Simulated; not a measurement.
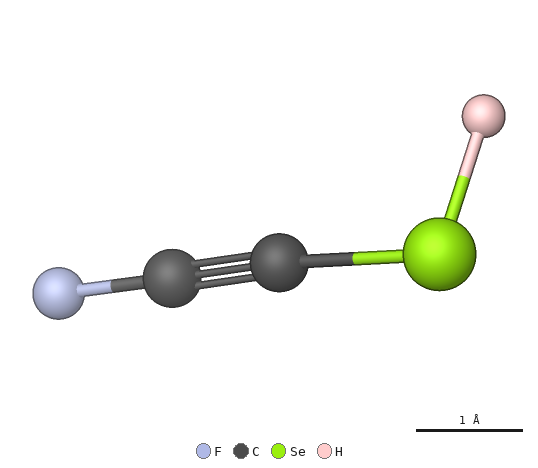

The picture shows the input geometry.

The calculation was set up as follows.

```yaml
crystal:
  periodic: [false, false, false]
  atoms:
    - {symbol: F, position_ang: [1.385976, -1.408665, 1.583544]}
    - {symbol: C, position_ang: [0.658917, -0.811361, 0.728314]}
    - {symbol: C, position_ang: [-0.022311, -0.235694, -0.071390]}
    - {symbol: Se, position_ang: [-1.098206, 0.495164, -1.352385]}
    - {symbol: H, position_ang: [-0.874476, 1.886856, -0.929582]}
basis:
  gaussian: {orbitals: def2-SVP}
hamiltonian: {xc: {name: r2SCAN}}
md: {timestep: 1 fs, n_steps: 50, ensemble: nve, temperature: 300, initial_velocities: maxwell_boltzmann, seed: 287}
```

It was started with:

```sh
dft run in.yaml --threads 2 --pin off --events-out ev --progress --plain --max-ram 4352MiB
```

Output (its end):

```
mean field -70139.18658920 eV, -2577.5675651049 hartree, gradient 6.9e-6 eV, S^2 0.000000; 1 other end points of the search recorded, 0 dependent functions left out
the calculation of the forces begins
reference -70139.18659529 eV, -2577.5675653288 hartree; 28, 28 occupied and 51, 51 virtual orbitals, 868 factors
md step    50: t =    50.00 fs  T =   121.5 K  F+E_penalty+E_count = -70139.18658920 eV  E_kin = 0.047131 eV  conserved = -70139.13945856 eV  (28 SCF iters)
Total energy: -70139.18659529 eV, -2577.5675653288 hartree
Atom 0 at     1.417109    -1.376171     1.549297 Å, force     1.291120    -1.034485     1.474157 eV/Å
Atom 1 at     0.621068    -0.835998     0.764778 Å, force    -1.586140     1.188742    -1.760470 eV/Å
Atom 2 at    -0.111387    -0.295488    -0.046573 Å, force     0.604040     0.051365     0.494544 eV/Å
Atom 3 at    -1.086912     0.499526    -1.351995 Å, force    -0.431232     0.180761    -0.396117 eV/Å
Atom 4 at    -0.833713     1.938775    -1.044828 Å, force     0.122212    -0.386383     0.187886 eV/Å
Dipole moment:     0.052558     0.158880     0.025997 e Å
```

The run converged.

Cost: the calculation behind this (5 atoms in its input) took 97 s of wall time on 2 threads of Arm Neoverse V1. The host was shared with other jobs. The program was a development build.
